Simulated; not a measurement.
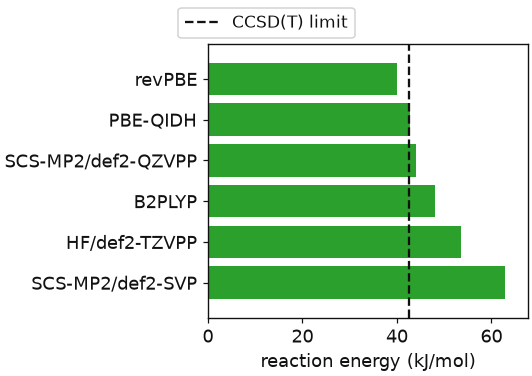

Electronic reaction energy of CH₅BO₂ (OBCO) + HCl (Cl) → CH₄BClO (OCBCl) + H₂O (O) (SMILES in brackets) at several levels (functionals in def2-TZVPP unless a basis is named), isolated molecules at PBE0-D4 triple-zeta geometries, minima by their frequencies, no zero-point or thermal terms. The line is frozen-core CCSD(T) at the basis limit (MP2 extrapolated from triple and quadruple zeta, plus CCSD(T) less MP2 in a smaller set). PBE-QIDH and B2PLYP hold a correlation term that converges slowly with the basis, so part of the distance to the limit is basis error. No dispersion term is added to PBE-QIDH and B2PLYP. The distance of SCS-MP2/def2-QZVPP and SCS-MP2/def2-SVP to the limit includes basis error. The limit lies 4.2 kJ/mol from CCSD(T)/def2-TZVPP, so the line itself is uncertain by a part of that.

Q: What range do the values span, the line included?

A: From 40.0 kJ/mol (revPBE) to 62.8 kJ/mol (SCS-MP2/def2-SVP).

Q: Give the values.

A:
| level | kJ/mol | less CCSD(T) limit |
| --- | --- | --- |
| revPBE | 40.0 | −2.4 |
| PBE-QIDH | 42.8 | 0.4 |
| SCS-MP2/def2-QZVPP | 44.1 | 1.7 |
| B2PLYP | 48.1 | 5.7 |
| HF/def2-TZVPP | 53.5 | 11.1 |
| SCS-MP2/def2-SVP | 62.8 | 20.3 |
| CCSD(T) limit | 42.4 | 0.0 |

Known limits of this run: one conformer of each flexible molecule.
